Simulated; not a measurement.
# HfC: crystal structure

HfC, orthorhombic, space group Cmme (No. 67); a = 5.993 Å, b = 12.131 Å and c = 2.831 Å. This is the relaxed structure, by PBEsol.

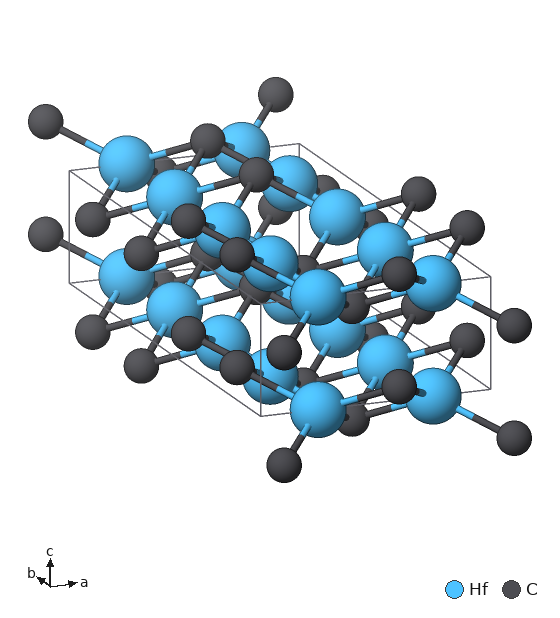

The frame is the conventional cell. Atoms beyond the cell are drawn where they complete the neighbours of those inside.

Of the 8 Hf atoms in the cell, 4 have four C neighbours, 2.30 Å away, in a flat square. The other 4 have four C neighbours, 2.27 Å away. Each C is bound to four Hf. The bonds drawn link the atoms into layers; none run from one layer to the next.

With 8 formula units in a cell of 205.8 Å³ the density is 12.29 g/cm³. The structure was constructed for the calculation and doesn't come from an experiment.

Cost of the run (cell relaxation, PBEsol, HfC, 8 atoms, k-mesh 8×8×12, cutoff 420 eV): 71 s of wall time on 4 threads of Arm Neoverse V2, shared host.
